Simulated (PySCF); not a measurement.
# C4H6BN: core binding energies at several levels of theory, part 3 of 4

PySCF 2.14.0. Atoms count from 0. The steps go on from the part before.

## 6. Core-electron binding energies: HF, X2C

The job: settings as JSON, then the geometry in Å.

```
{"job": {"kind": "xps", "xc": "HF"}, "charge": 0, "multiplicity": 1}
C      1.792051     1.576401    -0.673972
C      1.489285     0.401611    -0.589007
C      1.190194    -0.988191    -0.509436
C     -0.005620    -1.531169    -0.187467
B     -1.338038    -0.793622     0.195282
N     -1.495865     0.582625     0.080730
H      2.065473     2.612829    -0.747790
H      2.041799    -1.642356    -0.738710
H     -0.022489    -2.627347    -0.182740
H     -2.276584    -1.440569     0.608808
H     -2.353303     1.052209     0.337319
H     -0.759646     1.198219    -0.245653
```

With the program's defaults for keys left out, this is: delta-SCF UKS HF, pcX-2 on the ionised atom, pcseg-1 elsewhere, spin-free X2C.

Output:

```text
ground state, core basis on atom 0 (C), 145 functions
  cycle   1  E = -234.04111232  |g| = 4.39e-01
  cycle   2  E = -234.10981118  |g| = 1.56e-01
  cycle   3  E = -234.11635642  |g| = 8.05e-02
  cycle   4  E = -234.11826274  |g| = 1.95e-02
  cycle   5  E = -234.11837263  |g| = 5.47e-03
  cycle   6  E = -234.11838719  |g| = 1.85e-03
  cycle   7  E = -234.11839099  |g| = 1.06e-03
  cycle   8  E = -234.11839213  |g| = 4.16e-04
  E(ground) = -234.11839213 Eh
hole in C 1s of atom 0
  cycle   1  E = -222.87046807  |g| = 1.49e+00
  cycle   2  E = -223.11044636  |g| = 9.73e-01
  cycle   3  E = -223.43332829  |g| = 1.89e-01
  cycle   4  E = -223.44970717  |g| = 5.50e-02
  cycle   5  E = -223.45212426  |g| = 2.81e-02
  cycle   6  E = -223.45393082  |g| = 2.36e-02
  cycle   7  E = -223.45612534  |g| = 2.05e-02
  cycle   8  E = -223.45958493  |g| = 1.58e-02
  cycle   9  E = -223.46198915  |g| = 9.49e-03
  cycle  10  E = -223.46232352  |g| = 8.12e-03
  cycle  11  E = -223.46274145  |g| = 7.08e-03
  cycle  12  E = -223.46342990  |g| = 5.11e-03
  cycle  13  E = -223.46381344  |g| = 2.47e-03
  cycle  14  E = -223.46384076  |g| = 1.28e-03
  cycle  15  E = -223.46385053  |g| = 8.43e-04
  cycle  16  E = -223.46385063  |g| = 7.21e-04
  cycle  17  E = -223.46385356  |g| = 4.17e-04
  E(ion) = -223.46385356 Eh   <S^2> = 1.3405   hole on atom = 1.000   binding energy = 289.925 eV
ground state, core basis on atom 1 (C), 145 functions
  cycle   1  E = -234.11971071  |g| = 2.73e-02
  cycle   2  E = -234.11978564  |g| = 9.47e-03
  cycle   3  E = -234.11980153  |g| = 5.76e-03
  cycle   4  E = -234.11980952  |g| = 4.07e-04
  E(ground) = -234.11980952 Eh
hole in C 1s of atom 1
  cycle   1  E = -222.86466236  |g| = 1.50e+00
  cycle   2  E = -223.07052559  |g| = 9.96e-01
  cycle   3  E = -223.40152856  |g| = 2.30e-01
  cycle   4  E = -223.42416026  |g| = 5.86e-02
  cycle   5  E = -223.42681144  |g| = 2.88e-02
  cycle   6  E = -223.42889560  |g| = 2.72e-02
  cycle   7  E = -223.43205159  |g| = 2.63e-02
  cycle   8  E = -223.43631659  |g| = 2.51e-02
  cycle   9  E = -223.44360869  |g| = 1.95e-02
  cycle  10  E = -223.44503422  |g| = 2.00e-02
  cycle  11  E = -223.44744470  |g| = 1.45e-02
  cycle  12  E = -223.44891919  |g| = 1.08e-02
  cycle  13  E = -223.44891083  |g| = 7.19e-03
  cycle  14  E = -223.44911740  |g| = 5.88e-03
  cycle  15  E = -223.44934356  |g| = 9.26e-04
  cycle  16  E = -223.44934145  |g| = 1.06e-03
  cycle  17  E = -223.44934762  |g| = 1.84e-04
  E(ion) = -223.44934762 Eh   <S^2> = 1.6314   hole on atom = 1.000   binding energy = 290.358 eV
ground state, core basis on atom 2 (C), 145 functions
  cycle   1  E = -234.11664247  |g| = 2.79e-02
  cycle   2  E = -234.11673610  |g| = 5.09e-03
  cycle   3  E = -234.11674411  |g| = 2.34e-03
  cycle   4  E = -234.11674559  |g| = 4.77e-04
  E(ground) = -234.11674559 Eh
hole in C 1s of atom 2
  cycle   1  E = -222.84518809  |g| = 1.50e+00
  cycle   2  E = -223.12428373  |g| = 9.11e-01
  cycle   3  E = -223.40667594  |g| = 1.67e-01
  cycle   4  E = -223.41951060  |g| = 6.29e-02
  cycle   5  E = -223.42202812  |g| = 2.52e-02
  cycle   6  E = -223.42332382  |g| = 1.77e-02
  cycle   7  E = -223.42448043  |g| = 1.39e-02
  cycle   8  E = -223.42562713  |g| = 1.23e-02
  cycle   9  E = -223.42677204  |g| = 1.03e-02
  cycle  10  E = -223.42800927  |g| = 8.77e-03
  cycle  11  E = -223.42860529  |g| = 7.56e-03
  cycle  12  E = -223.42921713  |g| = 6.31e-03
  cycle  13  E = -223.42973555  |g| = 4.70e-03
  cycle  14  E = -223.42994780  |g| = 3.54e-03
  cycle  15  E = -223.43006221  |g| = 2.33e-03
  cycle  16  E = -223.43010616  |g| = 1.34e-03
  cycle  17  E = -223.43011796  |g| = 7.44e-04
  cycle  18  E = -223.43012121  |g| = 4.72e-04
  E(ion) = -223.43012121 Eh   <S^2> = 1.2618   hole on atom = 1.000   binding energy = 290.798 eV
ground state, core basis on atom 3 (C), 145 functions
  cycle   1  E = -234.11519677  |g| = 2.58e-02
  cycle   2  E = -234.11525613  |g| = 6.80e-03
  cycle   3  E = -234.11526452  |g| = 4.28e-03
  cycle   4  E = -234.11526887  |g| = 5.76e-04
  cycle   5  E = -234.11526899  |g| = 2.68e-04
  E(ground) = -234.11526899 Eh
hole in C 1s of atom 3
  cycle   1  E = -222.88454931  |g| = 1.50e+00
  cycle   2  E = -223.16188547  |g| = 9.26e-01
  cycle   3  E = -223.46031909  |g| = 1.33e-01
  cycle   4  E = -223.47004457  |g| = 3.67e-02
  cycle   5  E = -223.47149732  |g| = 2.31e-02
  cycle   6  E = -223.47269695  |g| = 1.65e-02
  cycle   7  E = -223.47354662  |g| = 1.26e-02
  cycle   8  E = -223.47433015  |g| = 1.07e-02
  cycle   9  E = -223.47513994  |g| = 8.79e-03
  cycle  10  E = -223.47588253  |g| = 7.05e-03
  cycle  11  E = -223.47639647  |g| = 6.04e-03
  cycle  12  E = -223.47681128  |g| = 5.08e-03
  cycle  13  E = -223.47720712  |g| = 3.74e-03
  cycle  14  E = -223.47737914  |g| = 2.71e-03
  cycle  15  E = -223.47744945  |g| = 1.95e-03
  cycle  16  E = -223.47748672  |g| = 1.17e-03
  cycle  17  E = -223.47749321  |g| = 7.86e-04
  cycle  18  E = -223.47749853  |g| = 5.31e-04
  cycle  19  E = -223.47749986  |g| = 2.53e-04
  E(ion) = -223.47749986 Eh   <S^2> = 1.1654   hole on atom = 1.000   binding energy = 289.468 eV
ground state, core basis on atom 4 (B), 145 functions
  cycle   1  E = -234.10832817  |g| = 2.50e-02
  cycle   2  E = -234.10842462  |g| = 4.83e-03
  cycle   3  E = -234.10843132  |g| = 2.19e-03
  cycle   4  E = -234.10843267  |g| = 4.32e-04
  E(ground) = -234.10843267 Eh
hole in B 1s of atom 4
  cycle   1  E = -226.51839909  |g| = 1.16e+00
  cycle   2  E = -226.77863391  |g| = 5.54e-01
  cycle   3  E = -226.91169519  |g| = 1.39e-01
  cycle   4  E = -226.92147434  |g| = 3.45e-02
  cycle   5  E = -226.92238184  |g| = 1.61e-02
  cycle   6  E = -226.92294805  |g| = 1.15e-02
  cycle   7  E = -226.92334784  |g| = 8.92e-03
  cycle   8  E = -226.92369306  |g| = 7.73e-03
  cycle   9  E = -226.92406218  |g| = 7.02e-03
  cycle  10  E = -226.92450401  |g| = 6.30e-03
  cycle  11  E = -226.92491736  |g| = 6.14e-03
  cycle  12  E = -226.92502108  |g| = 6.13e-03
  cycle  13  E = -226.92490117  |g| = 5.97e-03
  cycle  14  E = -226.92447055  |g| = 5.04e-03
  cycle  15  E = -226.92417547  |g| = 3.81e-03
  cycle  16  E = -226.92406045  |g| = 3.15e-03
  cycle  17  E = -226.92403150  |g| = 2.37e-03
  cycle  18  E = -226.92403778  |g| = 2.01e-03
  cycle  19  E = -226.92405398  |g| = 1.67e-03
  cycle  20  E = -226.92407638  |g| = 1.12e-03
  cycle  21  E = -226.92408547  |g| = 6.63e-04
  cycle  22  E = -226.92408765  |g| = 4.46e-04
  E(ion) = -226.92408765 Eh   <S^2> = 0.9423   hole on atom = 1.000   binding energy = 195.496 eV
ground state, core basis on atom 5 (N), 145 functions
  cycle   1  E = -234.12556524  |g| = 2.74e-02
  cycle   2  E = -234.12561183  |g| = 3.58e-03
  cycle   3  E = -234.12561429  |g| = 2.05e-03
  cycle   4  E = -234.12561512  |g| = 2.94e-04
  E(ground) = -234.12561512 Eh
hole in N 1s of atom 5
  cycle   1  E = -218.56768856  |g| = 1.84e+00
  cycle   2  E = -219.00682362  |g| = 9.82e-01
  cycle   3  E = -219.25676938  |g| = 9.98e-02
  cycle   4  E = -219.26060569  |g| = 2.19e-02
  cycle   5  E = -219.26119123  |g| = 1.24e-02
  cycle   6  E = -219.26137261  |g| = 6.41e-03
  cycle   7  E = -219.26142346  |g| = 2.37e-03
  cycle   8  E = -219.26143191  |g| = 1.02e-03
  cycle   9  E = -219.26143427  |g| = 6.33e-04
  cycle  10  E = -219.26143555  |g| = 6.00e-04
  cycle  11  E = -219.26143646  |g| = 6.12e-04
  cycle  12  E = -219.26143281  |g| = 5.47e-04
  cycle  13  E = -219.26142569  |g| = 3.47e-04
  E(ion) = -219.26142569 Eh   <S^2> = 0.7744   hole on atom = 1.000   binding energy = 404.475 eV
```

It took 21 s on 1 thread of Intel Xeon 6975P-C, shared host; peak memory 0.56 GiB.

Binding energies by hole, beside the orbital energy of the ground state; the difference holds orbital relaxation and, for a density functional, its self-interaction error:

| hole | stands for | environment | ΔSCF (eV) | −ε (eV) | ⟨S²⟩ |
| --- | --- | --- | --- | --- | --- |
| C1s on C0 | C0 | terminal alkyne carbon | 289.92 (doubtful) | 306.1 | 1.341 |
| C1s on C1 | C1 | alkyne carbon | 290.36 (doubtful) | 306.3 | 1.631 |
| C1s on C2 | C2 | alkene CH | 290.80 (doubtful) | 306.7 | 1.262 |
| C1s on C3 | C3 | alkene CH | 289.47 (doubtful) | 305.6 | 1.165 |
| B1s on B4 | B4 | boron bonded to C, N, H | 195.50 (doubtful) | 206.5 | 0.942 |
| N1s on N5 | N5 | nitrogen bonded to B, 2 H | 404.48 | 423.4 | 0.774 |

Doubtful: the ion did not converge, its hole moved, or its ⟨S²⟩ is well above 0.75.

## 7. Core-electron binding energies: SCAN, X2C

Same as in step 6 but for these lines:

```diff
@@ -1,2 +1,2 @@
-{"job": {"kind": "xps", "xc": "HF"}, "charge": 0, "multiplicity": 1}
+{"job": {"kind": "xps", "basis": "pcX-1"}, "charge": 0, "multiplicity": 1}
 C      1.792051     1.576401    -0.673972
```

Method: delta-SCF UKS SCAN, pcX-1 on the ionised atom, pcseg-1 elsewhere, spin-free X2C.

Output:

```text
ground state, core basis on atom 0 (C), 124 functions
  cycle   1  E = -235.44075595  |g| = 5.32e-01
  cycle   2  E = -235.37721079  |g| = 7.11e-01
  cycle   3  E = -235.49973594  |g| = 2.29e-01
  cycle   4  E = -235.51481401  |g| = 6.29e-02
  cycle   5  E = -235.51555646  |g| = 3.69e-02
  cycle   6  E = -235.51590724  |g| = 9.95e-03
  cycle   7  E = -235.51592331  |g| = 6.52e-03
  cycle   8  E = -235.51593574  |g| = 1.16e-03
  cycle   9  E = -235.51593613  |g| = 2.13e-04
  E(ground) = -235.52831596 Eh
hole in C 1s of atom 0
  cycle   1  E = -224.26209324  |g| = 1.50e+00
  cycle   2  E = -221.32488887  |g| = 2.45e+00
  cycle   3  E = -224.39726538  |g| = 7.99e-01
  cycle   4  E = -224.66509776  |g| = 5.74e-01
  cycle   5  E = -224.81853332  |g| = 2.36e-01
  cycle   6  E = -224.84482608  |g| = 5.58e-02
  cycle   7  E = -224.84661710  |g| = 2.05e-02
  cycle   8  E = -224.84694695  |g| = 1.30e-02
  cycle   9  E = -224.84713521  |g| = 7.14e-03
  cycle  10  E = -224.84726044  |g| = 5.71e-03
  cycle  11  E = -224.84731523  |g| = 3.75e-03
  cycle  12  E = -224.84732973  |g| = 1.97e-03
  cycle  13  E = -224.84733513  |g| = 8.76e-04
  cycle  14  E = -224.84733692  |g| = 4.45e-04
  E(ion) = -224.85878969 Eh   <S^2> = 0.8419   hole on atom = 1.000   binding energy = 290.333 eV
ground state, core basis on atom 1 (C), 124 functions
  cycle   1  E = -235.51409492  |g| = 6.17e-02
  cycle   2  E = -235.50712399  |g| = 1.71e-01
  cycle   3  E = -235.51499136  |g| = 1.05e-02
  cycle   4  E = -235.51501867  |g| = 5.12e-03
  cycle   5  E = -235.51502545  |g| = 1.34e-03
  cycle   6  E = -235.51502478  |g| = 4.40e-04
  E(ground) = -235.52759123 Eh
hole in C 1s of atom 1
  cycle   1  E = -224.25330542  |g| = 1.51e+00
  cycle   2  E = -219.41883882  |g| = 2.81e+00
  cycle   3  E = -223.89047924  |g| = 1.07e+00
  cycle   4  E = -224.62276251  |g| = 6.27e-01
  cycle   5  E = -224.75974002  |g| = 3.42e-01
  cycle   6  E = -224.79996108  |g| = 1.86e-01
  cycle   7  E = -224.82157995  |g| = 3.14e-02
  cycle   8  E = -224.82241945  |g| = 1.72e-02
  cycle   9  E = -224.82279767  |g| = 1.06e-02
  cycle  10  E = -224.82306618  |g| = 9.49e-03
  cycle  11  E = -224.82338210  |g| = 7.32e-03
  cycle  12  E = -224.82356304  |g| = 4.46e-03
  cycle  13  E = -224.82363072  |g| = 3.18e-03
  cycle  14  E = -224.82367128  |g| = 1.84e-03
  cycle  15  E = -224.82368993  |g| = 1.16e-03
  cycle  16  E = -224.82369603  |g| = 4.89e-04
  E(ion) = -224.83483800 Eh   <S^2> = 0.9176   hole on atom = 1.000   binding energy = 290.965 eV
ground state, core basis on atom 2 (C), 124 functions
  cycle   1  E = -235.51390316  |g| = 4.59e-02
  cycle   2  E = -235.51221594  |g| = 9.03e-02
  cycle   3  E = -235.51424153  |g| = 2.23e-02
  cycle   4  E = -235.51438457  |g| = 6.35e-03
  cycle   5  E = -235.51439070  |g| = 4.01e-03
  cycle   6  E = -235.51439495  |g| = 5.10e-04
  cycle   7  E = -235.51439707  |g| = 2.39e-04
  E(ground) = -235.52667190 Eh
hole in C 1s of atom 2
  cycle   1  E = -224.23675614  |g| = 1.51e+00
  cycle   2  E = -222.45573429  |g| = 2.24e+00
  cycle   3  E = -224.38149246  |g| = 8.87e-01
  cycle   4  E = -224.66061230  |g| = 5.07e-01
  cycle   5  E = -224.76885373  |g| = 2.82e-01
  cycle   6  E = -224.81136719  |g| = 9.01e-02
  cycle   7  E = -224.81467097  |g| = 4.15e-02
  cycle   8  E = -224.81563534  |g| = 1.35e-02
  cycle   9  E = -224.81580275  |g| = 6.53e-03
  cycle  10  E = -224.81589857  |g| = 4.30e-03
  cycle  11  E = -224.81599007  |g| = 3.23e-03
  cycle  12  E = -224.81608035  |g| = 2.30e-03
  cycle  13  E = -224.81611299  |g| = 1.61e-03
  cycle  14  E = -224.81612677  |g| = 8.32e-04
  cycle  15  E = -224.81612895  |g| = 5.58e-04
  cycle  16  E = -224.81612842  |g| = 4.05e-04
  E(ion) = -224.82776539 Eh   <S^2> = 0.8442   hole on atom = 1.000   binding energy = 291.132 eV
ground state, core basis on atom 3 (C), 124 functions
  cycle   1  E = -235.51266531  |g| = 5.56e-02
  cycle   2  E = -235.50932469  |g| = 1.21e-01
  cycle   3  E = -235.51339473  |g| = 9.51e-03
  cycle   4  E = -235.51342165  |g| = 4.22e-03
  cycle   5  E = -235.51342732  |g| = 1.71e-03
  cycle   6  E = -235.51342891  |g| = 6.64e-04
  cycle   7  E = -235.51342799  |g| = 1.82e-04
  E(ground) = -235.52566130 Eh
hole in C 1s of atom 3
  cycle   1  E = -224.27571175  |g| = 1.51e+00
  cycle   2  E = -222.87718395  |g| = 2.10e+00
  cycle   3  E = -224.55191297  |g| = 7.22e-01
  cycle   4  E = -224.66400700  |g| = 5.63e-01
  cycle   5  E = -224.83531547  |g| = 2.27e-01
  cycle   6  E = -224.86194586  |g| = 5.12e-02
  cycle   7  E = -224.86337866  |g| = 2.16e-02
  cycle   8  E = -224.86363838  |g| = 9.73e-03
  cycle   9  E = -224.86376670  |g| = 5.41e-03
  cycle  10  E = -224.86383553  |g| = 4.04e-03
  cycle  11  E = -224.86389367  |g| = 3.49e-03
  cycle  12  E = -224.86392906  |g| = 1.55e-03
  cycle  13  E = -224.86393662  |g| = 7.35e-04
  cycle  14  E = -224.86393804  |g| = 3.86e-04
  E(ion) = -224.87524083 Eh   <S^2> = 0.8325   hole on atom = 1.000   binding energy = 289.813 eV
ground state, core basis on atom 4 (B), 124 functions
  cycle   1  E = -235.51181956  |g| = 4.13e-02
  cycle   2  E = -235.51010762  |g| = 8.21e-02
  cycle   3  E = -235.51214009  |g| = 1.33e-02
  cycle   4  E = -235.51217009  |g| = 1.01e-02
  cycle   5  E = -235.51219735  |g| = 2.47e-03
  cycle   6  E = -235.51219914  |g| = 4.13e-04
  E(ground) = -235.52500593 Eh
hole in B 1s of atom 4
  cycle   1  E = -227.92627664  |g| = 1.17e+00
  cycle   2  E = -226.21627047  |g| = 1.83e+00
  cycle   3  E = -228.00823261  |g| = 6.58e-01
  cycle   4  E = -228.24294179  |g| = 4.08e-01
  cycle   5  E = -228.32410418  |g| = 1.51e-01
  cycle   6  E = -228.32956813  |g| = 1.15e-01
  cycle   7  E = -228.33658232  |g| = 2.92e-02
  cycle   8  E = -228.33710362  |g| = 1.31e-02
  cycle   9  E = -228.33723769  |g| = 9.06e-03
  cycle  10  E = -228.33733869  |g| = 5.24e-03
  cycle  11  E = -228.33740035  |g| = 3.12e-03
  cycle  12  E = -228.33741773  |g| = 1.66e-03
  cycle  13  E = -228.33742509  |g| = 1.13e-03
  cycle  14  E = -228.33742720  |g| = 1.08e-03
  cycle  15  E = -228.33743036  |g| = 6.31e-04
  cycle  16  E = -228.33743256  |g| = 5.61e-04
  cycle  17  E = -228.33743620  |g| = 5.03e-04
  cycle  18  E = -228.33743980  |g| = 4.26e-04
  E(ion) = -228.35103976 Eh   <S^2> = 0.8197   hole on atom = 1.000   binding energy = 195.214 eV
ground state, core basis on atom 5 (N), 124 functions
  cycle   1  E = -235.51337745  |g| = 3.61e-02
  cycle   2  E = -235.51273166  |g| = 6.18e-02
  cycle   3  E = -235.51359249  |g| = 6.30e-03
  cycle   4  E = -235.51357907  |g| = 8.65e-03
  cycle   5  E = -235.51360231  |g| = 1.00e-03
  cycle   6  E = -235.51360350  |g| = 3.43e-04
  E(ground) = -235.52349791 Eh
hole in N 1s of atom 5
  cycle   1  E = -219.93447701  |g| = 1.86e+00
  cycle   2  E = -219.03148988  |g| = 2.12e+00
  cycle   3  E = -220.47609119  |g| = 5.12e-01
  cycle   4  E = -220.44339569  |g| = 5.03e-01
  cycle   5  E = -220.61952487  |g| = 1.43e-01
  cycle   6  E = -220.62579621  |g| = 1.07e-01
  cycle   7  E = -220.63173101  |g| = 3.27e-02
  cycle   8  E = -220.63227361  |g| = 6.74e-03
  cycle   9  E = -220.63230398  |g| = 2.12e-03
  cycle  10  E = -220.63230674  |g| = 1.16e-03
  cycle  11  E = -220.63230803  |g| = 5.40e-04
  cycle  12  E = -220.63230782  |g| = 4.10e-04
  E(ion) = -220.64138363 Eh   <S^2> = 0.7640   hole on atom = 1.000   binding energy = 404.963 eV
```

Run time: 25 s. Hardware: 1 thread of Intel Xeon 6975P-C, shared host; peak memory 0.56 GiB.

The holes in one table. −ε is the ground-state orbital energy:

| hole | stands for | environment | ΔSCF (eV) | −ε (eV) | ⟨S²⟩ |
| --- | --- | --- | --- | --- | --- |
| C1s on C0 | C0 | terminal alkyne carbon | 290.33 | 273.9 | 0.842 |
| C1s on C1 | C1 | alkyne carbon | 290.96 (doubtful) | 274.1 | 0.918 |
| C1s on C2 | C2 | alkene CH | 291.13 | 274.5 | 0.844 |
| C1s on C3 | C3 | alkene CH | 289.81 | 273.4 | 0.833 |
| B1s on B4 | B4 | boron bonded to C, N, H | 195.21 | 179.5 | 0.820 |
| N1s on N5 | N5 | nitrogen bonded to B, 2 H | 404.96 | 385.8 | 0.764 |

Doubtful: the ion did not converge, its hole moved, or its ⟨S²⟩ is well above 0.75. Rows just under that mark are hardly safer.

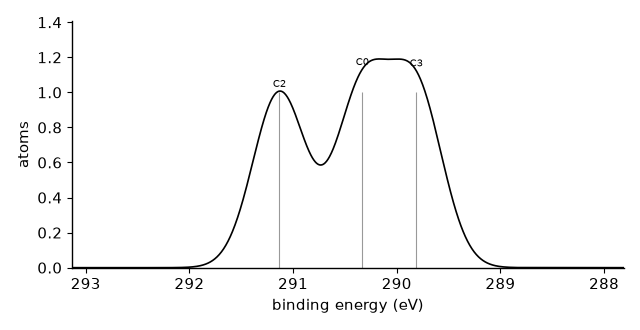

The C1s photoelectron lines, weighted by the number of atoms. Only 3 of the 4 C atoms are covered by sound results. Lines are broadened to a width of 0.60 eV (Gaussian).

(Part 3 of 4 ends here.)
